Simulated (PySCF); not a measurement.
# CH₄Se: NMR shieldings, spin-spin couplings, relativistic core levels

Wanted: NMR shieldings, spin-spin couplings, relativistic core levels for CH₄Se (`C[SeH]`).

Computed with PySCF 2.14.0 and routines of our own; the level stands in each step. Atoms count from 0.

### Step 1. The starting structure

6 atoms, charge 0, multiplicity 1; geometry from: GFN2-xTB.

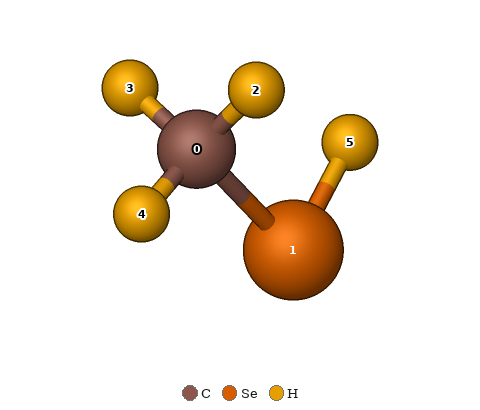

The starting geometry (carbon brown, selenium orange, hydrogen amber).

### Step 2. Geometry optimisation at PBE0-D3(BJ)/def2-SVP

What the job is given:

```
{"job": {"xc": "PBE0", "basis": "def2-SVP", "d3": "d3bj", "grid": 1, "maxiter": 30, "shake": 0.01, "kind": "geom"}, "charge": 0, "multiplicity": 1}
C     -0.530320    -0.033940    -0.042270
Se     1.259540    -0.684640    -0.337010
H     -0.777340     0.031760     1.010400
H     -0.618900     0.974210    -0.506510
H     -1.225270    -0.720820    -0.538230
H      1.916440     0.403420     0.368940
```

The run is started by

```bash
OMP_NUM_THREADS=1 python heavy_run.py task.json out
```

The driver reads the jobs from task.json and runs them one after another.

The log of the run:

```text
step   0  E = -2441.40089195  max force = 0.017071
step   1  E = -2441.40117731  max force = 0.005759
step   2  E = -2441.40154809  max force = 0.001987
step   3  E = -2441.40160709  max force = 0.000638
step   4  E = -2441.40165419  max force = 0.000779
step   5  E = -2441.40169924  max force = 0.001526
step   6  E = -2441.40172174  max force = 0.001054
step   7  E = -2441.40172602  max force = 0.000341
optimisation converged
```

Run time: 7.5 s. Hardware: 1 thread of Arm Neoverse V2, shared host; peak memory 0.29 GiB.

Step by step:

```csv
step,energy from step 0 (eV),largest force component (eV/Å)
0,0.0000,0.8778
1,-0.0078,0.2961
2,-0.0179,0.1022
3,-0.0195,0.0328
4,-0.0207,0.0401
5,-0.0220,0.0785
6,-0.0226,0.0542
7,-0.0227,0.0175
```

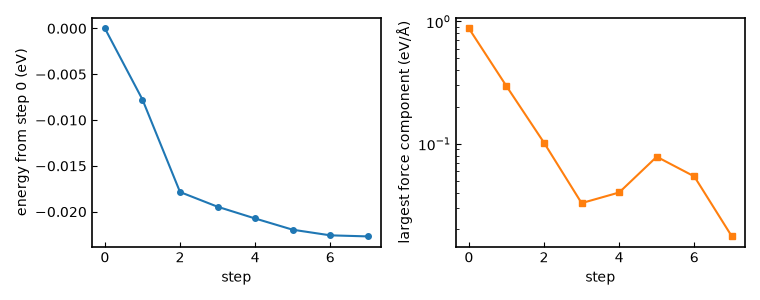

Energy and force, step by step.

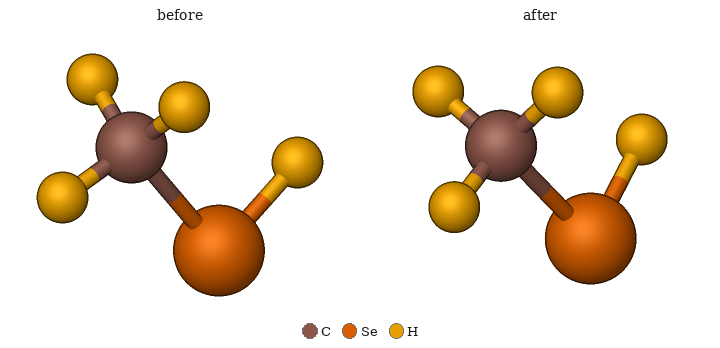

The geometry before (left) and after (right).

Close pairs (by a distance rule), those that changed most:

```csv
bond,before (Å),after (Å),change (Å)
C0–Se1,1.927,1.948,+0.021
Se1–H5,1.454,1.471,+0.017
C0–H3,1.113,1.097,-0.016
C0–H2,1.083,1.097,+0.014
C0–H4,1.096,1.098,+0.002
```

The next job starts from the end point, and lists it.

```csv
at the end point,value
point group (found at 0.08 Å tolerance),Cs
"rotational constants (GHz, main isotopes)","94.187, 9.384, 9.033"
dipole moment (D),1.39
```

### Step 3. NMR shieldings: PBE0/pcJ-2 Se:dyall-v3z (triple-zeta basis), spin–orbit

What the job is given:

```
{"job": {"kind": "hnmr", "xc": "PBE0", "basis": {"default": "pcJ-2", "Se": "dyall-v3z"}, "rel": "so"}, "charge": 0, "multiplicity": 1}
C     -0.536670    -0.097943     0.004729
Se     1.322918    -0.587715    -0.307361
H     -0.705132     0.158256     1.058249
H     -0.839871     0.731474    -0.646244
H     -1.132221    -0.985375    -0.246607
H      1.873541     0.720089     0.080239
```

Method: PBE0/pcJ-2 Se:dyall-v3z GIAO NMR shielding, X2C with spin-orbit coupling, screened-nuclear two-electron part, Gaussian nuclei, gas phase.

The log of the run:

```text
spin-free SCF
coarse grid: 22400 points
cycle   1  E = -2470.1520989420  dE = -1.215e-01  |g| = 2.762e-01  |ddm| = 1.471e+00
cycle   2  E = -2470.1539213670  dE = -1.822e-03  |g| = 1.933e-01  |ddm| = 3.447e-01
cycle   3  E = -2470.1627713937  dE = -8.850e-03  |g| = 7.658e-02  |ddm| = 1.734e-01
cycle   4  E = -2470.1641238916  dE = -1.352e-03  |g| = 1.732e-02  |ddm| = 5.092e-02
cycle   5  E = -2470.1641984988  dE = -7.461e-05  |g| = 7.090e-03  |ddm| = 1.827e-02
cycle   6  E = -2470.1642054693  dE = -6.970e-06  |g| = 4.774e-04  |ddm| = 3.766e-03
final grid: 45776 points
cycle   7  E = -2470.1642166198  dE = -6.203e-07  |g| = 3.936e-03  |ddm| = 9.109e-04
cycle   8  E = -2470.1642166191  dE =  7.562e-10  |g| = 5.001e-04  |ddm| = 2.799e-04
cycle   9  E = -2470.1642166172  dE =  1.848e-09  |g| = 5.296e-04  |ddm| = 2.628e-04
cycle  10  E = -2470.1642166336  dE = -1.638e-08  |g| = 1.988e-05  |ddm| = 1.344e-04
cycle  11  E = -2470.1642166337  dE = -9.277e-11  |g| = 4.480e-06  |ddm| = 1.450e-05
converged SCF energy = -2470.1642166337
two-component SCF
cycle   1  E = -2470.1080288223  dE = -2.470e+03  |FDS-SDF| = 2.354e+01
cycle   2  E = -2470.2297367575  dE = -1.217e-01  |FDS-SDF| = 8.781e-02
cycle   3  E = -2470.2298468146  dE = -1.101e-04  |FDS-SDF| = 3.668e-03
cycle   4  E = -2470.2298541546  dE = -7.340e-06  |FDS-SDF| = 1.847e-03
cycle   5  E = -2470.2298550839  dE = -9.293e-07  |FDS-SDF| = 8.882e-04
cycle   6  E = -2470.2298555264  dE = -4.425e-07  |FDS-SDF| = 1.407e-04
cycle   7  E = -2470.2298555492  dE = -2.277e-08  |FDS-SDF| = 7.331e-05
converged, E = -2470.2298555492

Field gradients (au) and densities at the nuclei (bohr^-3)
atom        Vxx        Vyy        Vzz        centre      nuclear mean
  0 C     -0.1176    -0.1392     0.2568        126.508        126.504
  1 Se     1.5840     4.8270    -6.4110      39515.298      38983.009
  2 H     -0.1346    -0.1387     0.2732          0.475          0.475
  3 H     -0.1347    -0.1388     0.2734          0.475          0.475
  4 H     -0.1323    -0.1410     0.2733          0.473          0.473
  5 H     -0.0730    -0.1049     0.1778          0.405          0.405
without picture change
  1 Se                          -6.6296                     69226.356

Core orbital energies (eV)
atom   shell        mean    spread
  1 Se 1s       -12550.896   0.000
  1 Se 2s        -1627.146   0.000
  1 Se 3s         -221.717   0.000
  1 Se 4s          -20.093   0.000
  1 Se 2p1/2     -1457.926   0.000
  1 Se 2p3/2     -1416.249   0.059
  1 Se 3p1/2      -163.446   0.000
  1 Se 3p3/2      -157.471   0.198
  1 Se 3d3/2       -57.059   0.240
  1 Se 3d5/2       -56.158   0.307

Shielding tensors (ppm)
atom      isotropic    diamagn.    paramagn.     s11        s22        s33       span
  0 C       187.66      241.47      -53.81     174.63     189.00     199.36      24.73
  1 Se     2177.90     2868.83     -690.93    1837.78    2061.65    2634.26     796.48
  2 H        29.00       29.02       -0.02      22.38      26.75      37.86      15.47
  3 H        29.00       29.02       -0.02      22.39      26.75      37.86      15.48
  4 H        29.84       28.80        1.04      24.68      26.70      38.14      13.45
  5 H        32.86       28.95        3.91      23.22      34.09      41.27      18.05
```

Run time: 71 s. Hardware: 1 thread of Arm Neoverse V2, shared host; peak memory 1.2 GiB.

From this job:

```csv
quantity,value
energy from spin-orbit coupling,-0.0656 Eh
```

### Step 4. Spin-spin couplings: PBE0/pcJ-2 Se:dyall-v3z (triple-zeta basis), spin–orbit

What the job is given:

```
{"job": {"kind": "hj", "xc": "PBE0", "basis": {"default": "pcJ-2", "Se": "dyall-v3z"}, "rel": "so", "atoms": [1]}, "charge": 0, "multiplicity": 1}
C     -0.536670    -0.097943     0.004729
Se     1.322918    -0.587715    -0.307361
H     -0.705132     0.158256     1.058249
H     -0.839871     0.731474    -0.646244
H     -1.132221    -0.985375    -0.246607
H      1.873541     0.720089     0.080239
```

Level: PBE0/pcJ-2 Se:dyall-v3z indirect spin-spin coupling, X2C with spin-orbit coupling, screened-nuclear two-electron part, Gaussian nuclei, gas phase.

The log of the run:

```text
spin-free SCF
coarse grid: 22400 points
cycle   1  E = -2470.1520989420  dE = -1.215e-01  |g| = 2.762e-01  |ddm| = 1.471e+00
cycle   2  E = -2470.1539213670  dE = -1.822e-03  |g| = 1.933e-01  |ddm| = 3.447e-01
cycle   3  E = -2470.1627713937  dE = -8.850e-03  |g| = 7.658e-02  |ddm| = 1.734e-01
cycle   4  E = -2470.1641238916  dE = -1.352e-03  |g| = 1.732e-02  |ddm| = 5.092e-02
cycle   5  E = -2470.1641984988  dE = -7.461e-05  |g| = 7.090e-03  |ddm| = 1.827e-02
cycle   6  E = -2470.1642054693  dE = -6.970e-06  |g| = 4.774e-04  |ddm| = 3.766e-03
final grid: 45776 points
cycle   7  E = -2470.1642166198  dE = -6.203e-07  |g| = 3.936e-03  |ddm| = 9.109e-04
cycle   8  E = -2470.1642166191  dE =  7.562e-10  |g| = 5.001e-04  |ddm| = 2.799e-04
cycle   9  E = -2470.1642166172  dE =  1.848e-09  |g| = 5.296e-04  |ddm| = 2.628e-04
cycle  10  E = -2470.1642166336  dE = -1.638e-08  |g| = 1.988e-05  |ddm| = 1.344e-04
cycle  11  E = -2470.1642166337  dE = -9.277e-11  |g| = 4.480e-06  |ddm| = 1.450e-05
converged SCF energy = -2470.1642166337
two-component SCF
cycle   1  E = -2470.1080288223  dE = -2.470e+03  |FDS-SDF| = 2.354e+01
cycle   2  E = -2470.2297367575  dE = -1.217e-01  |FDS-SDF| = 8.781e-02
cycle   3  E = -2470.2298468146  dE = -1.101e-04  |FDS-SDF| = 3.668e-03
cycle   4  E = -2470.2298541546  dE = -7.340e-06  |FDS-SDF| = 1.847e-03
cycle   5  E = -2470.2298550839  dE = -9.293e-07  |FDS-SDF| = 8.882e-04
cycle   6  E = -2470.2298555264  dE = -4.425e-07  |FDS-SDF| = 1.407e-04
cycle   7  E = -2470.2298555492  dE = -2.277e-08  |FDS-SDF| = 7.331e-05
converged, E = -2470.2298555492

Indirect spin-spin couplings
  i        j     bonds      J/Hz   K/1e19 T2/J   anisotropy/Hz
  1  77Se   0  13C    1      -82.03     -141.73       104.1
  1  77Se   2   1H    2        1.24        0.54       -23.7
  1  77Se   3   1H    2        1.25        0.54       -23.6
  1  77Se   4   1H    2       47.16       20.49       -22.4
  1  77Se   5   1H    1      -54.53      -23.70       312.6
```

Wall time 58 s (1 thread of Arm Neoverse V2, shared host); peak memory 0.95 GiB.

In short:

```csv
quantity,value
energy from spin-orbit coupling,-0.0656 Eh
```

### Step 5. Relativistic core levels: PBE0/pcJ-2 Se:dyall-v3z (triple-zeta basis), spin–orbit

What the job is given:

```
{"job": {"kind": "hxps", "xc": "PBE0", "basis": {"default": "pcJ-2", "Se": "dyall-v3z"}, "rel": "so", "holes": [[1, "3d"]]}, "charge": 0, "multiplicity": 1}
C     -0.536670    -0.097943     0.004729
Se     1.322918    -0.587715    -0.307361
H     -0.705132     0.158256     1.058249
H     -0.839871     0.731474    -0.646244
H     -1.132221    -0.985375    -0.246607
H      1.873541     0.720089     0.080239
```

Level: PBE0/pcJ-2 Se:dyall-v3z core ionisation, delta-SCF with one localised hole, X2C with spin-orbit coupling, screened-nuclear two-electron part, Gaussian nuclei, gas phase.

The log of the run:

```text
spin-free SCF
coarse grid: 22400 points
cycle   1  E = -2470.1520989420  dE = -1.215e-01  |g| = 2.762e-01  |ddm| = 1.471e+00
cycle   2  E = -2470.1539213670  dE = -1.822e-03  |g| = 1.933e-01  |ddm| = 3.447e-01
cycle   3  E = -2470.1627713937  dE = -8.850e-03  |g| = 7.658e-02  |ddm| = 1.734e-01
cycle   4  E = -2470.1641238916  dE = -1.352e-03  |g| = 1.732e-02  |ddm| = 5.092e-02
cycle   5  E = -2470.1641984988  dE = -7.461e-05  |g| = 7.090e-03  |ddm| = 1.827e-02
cycle   6  E = -2470.1642054693  dE = -6.970e-06  |g| = 4.774e-04  |ddm| = 3.766e-03
final grid: 45776 points
cycle   7  E = -2470.1642166198  dE = -6.203e-07  |g| = 3.936e-03  |ddm| = 9.109e-04
cycle   8  E = -2470.1642166191  dE =  7.562e-10  |g| = 5.001e-04  |ddm| = 2.799e-04
cycle   9  E = -2470.1642166172  dE =  1.848e-09  |g| = 5.296e-04  |ddm| = 2.628e-04
cycle  10  E = -2470.1642166336  dE = -1.638e-08  |g| = 1.988e-05  |ddm| = 1.344e-04
cycle  11  E = -2470.1642166337  dE = -9.277e-11  |g| = 4.480e-06  |ddm| = 1.450e-05
converged SCF energy = -2470.1642166337
two-component SCF
cycle   1  E = -2470.1080288223  dE = -2.470e+03  |FDS-SDF| = 2.354e+01
cycle   2  E = -2470.2297367575  dE = -1.217e-01  |FDS-SDF| = 8.781e-02
cycle   3  E = -2470.2298468146  dE = -1.101e-04  |FDS-SDF| = 3.668e-03
cycle   4  E = -2470.2298541546  dE = -7.340e-06  |FDS-SDF| = 1.847e-03
cycle   5  E = -2470.2298550839  dE = -9.293e-07  |FDS-SDF| = 8.882e-04
cycle   6  E = -2470.2298555264  dE = -4.425e-07  |FDS-SDF| = 1.407e-04
cycle   7  E = -2470.2298555492  dE = -2.277e-08  |FDS-SDF| = 7.331e-05
converged, E = -2470.2298555492

Field gradients (au) and densities at the nuclei (bohr^-3)
atom        Vxx        Vyy        Vzz        centre      nuclear mean
  0 C     -0.1176    -0.1392     0.2568        126.508        126.504
  1 Se     1.5840     4.8270    -6.4110      39515.298      38983.009
  2 H     -0.1346    -0.1387     0.2732          0.475          0.475
  3 H     -0.1347    -0.1388     0.2734          0.475          0.475
  4 H     -0.1323    -0.1410     0.2733          0.473          0.473
  5 H     -0.0730    -0.1049     0.1778          0.405          0.405
without picture change
  1 Se                          -6.6296                     69226.356

Core orbital energies (eV)
atom   shell        mean    spread
  1 Se 1s       -12550.896   0.000
  1 Se 2s        -1627.146   0.000
  1 Se 3s         -221.717   0.000
  1 Se 4s          -20.093   0.000
  1 Se 2p1/2     -1457.926   0.000
  1 Se 2p3/2     -1416.249   0.059
  1 Se 3p1/2      -163.446   0.000
  1 Se 3p3/2      -157.471   0.198
  1 Se 3d3/2       -57.059   0.240
  1 Se 3d5/2       -56.158   0.307

hole in 3d5/2 of atom 1
cycle   1  E = -2467.6250751931  dE = -2.468e+03  |FDS-SDF| = 2.073e+00
cycle   2  E = -2467.6917546004  dE = -6.668e-02  |FDS-SDF| = 2.223e+00
cycle   3  E = -2467.9647184577  dE = -2.730e-01  |FDS-SDF| = 1.258e-01
cycle   4  E = -2467.9664701471  dE = -1.752e-03  |FDS-SDF| = 4.152e-02
cycle   5  E = -2467.9668515836  dE = -3.814e-04  |FDS-SDF| = 1.046e-02
cycle   6  E = -2467.9668786151  dE = -2.703e-05  |FDS-SDF| = 2.020e-03
cycle   7  E = -2467.9668798045  dE = -1.189e-06  |FDS-SDF| = 5.617e-04
cycle   8  E = -2467.9668800168  dE = -2.123e-07  |FDS-SDF| = 2.668e-04
cycle   9  E = -2467.9668800810  dE = -6.421e-08  |FDS-SDF| = 8.284e-05
converged, E = -2467.9668800810

Core binding energies (eV)
atom   line    delta-SCF   -orbital   splitting
  1 Se 3d5/2      61.447      56.16     0.902
```

Wall time 41 s (1 thread of Arm Neoverse V2, shared host); peak memory 1.1 GiB.

In short:

```csv
quantity,value
energy from spin-orbit coupling,-0.0656 Eh
```

### Step 6. Outcome

| quantity | value |
| --- | --- |
| point group | Cs |
| rotational constants (main isotopes) | 94.19, 9.38, 9.03 GHz |
| energy from spin-orbit coupling (step 3, PBE0/pcJ-2 Se:dyall-v3z (triple-zeta basis), spin–orbit) | -0.0656 Eh |
| shieldings (step 3, PBE0/pcJ-2 Se:dyall-v3z (triple-zeta basis), spin–orbit) | C0 187.7, Se1 2177.9, H2 29.0, H3 29.0, H4 29.8, H5 32.9 ppm |
| energy from spin-orbit coupling (step 4, PBE0/pcJ-2 Se:dyall-v3z (triple-zeta basis), spin–orbit) | -0.0656 Eh |
| largest reduced coupling (step 4, PBE0/pcJ-2 Se:dyall-v3z (triple-zeta basis), spin–orbit) | Se1–C0: J = -82.0 Hz, K = -142·10¹⁹ T²/J |
| Se1 3d5/2 binding energy (step 5, PBE0/pcJ-2 Se:dyall-v3z (triple-zeta basis), spin–orbit) | 61.4 eV, 3d3/2 62.3 eV |
| energy from spin-orbit coupling (step 5, PBE0/pcJ-2 Se:dyall-v3z (triple-zeta basis), spin–orbit) | -0.0656 Eh |

**Reading.** The optimisation took 7 steps and gained 0.023 eV; among the close pairs (by a distance rule), C0–Se1 changed most, from 1.927 to 1.948 Å. No frequency check was run at this level, so the end point may be a saddle. In step 3, Se1 has the widest tensor, 796 ppm.
